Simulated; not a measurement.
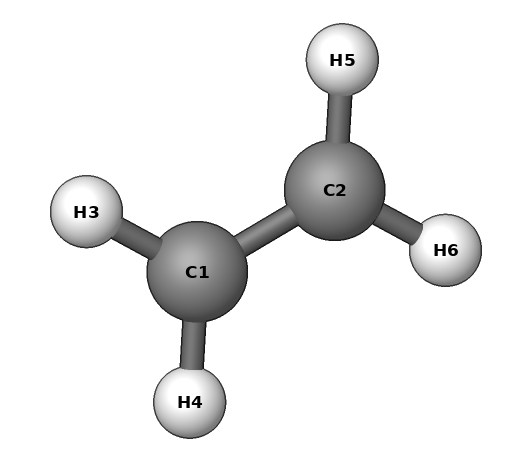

The questions are on Mulliken charges. The geometry was computed by an optimisation with PBE0-D4/def2-TZVP. Properties computed with RKS PBE0-D4/def2-TZVP.

Give the Mulliken charges atom by atom.

| atom | value (e) |
| --- | --- |
| C1 | −0.25 |
| C2 | −0.25 |
| H3 | 0.13 |
| H4 | 0.13 |
| H5 | 0.13 |
| H6 | 0.13 |

Mulliken values depend strongly on the basis set and can even reverse the polarity of a bond.

A run of the PBE0-D4/def2-TZVP vibrational analysis behind this (6 atoms in its input) took 11 s of wall time on 4 threads of Arm Neoverse V2. The host was shared with other jobs. The program was a development build.
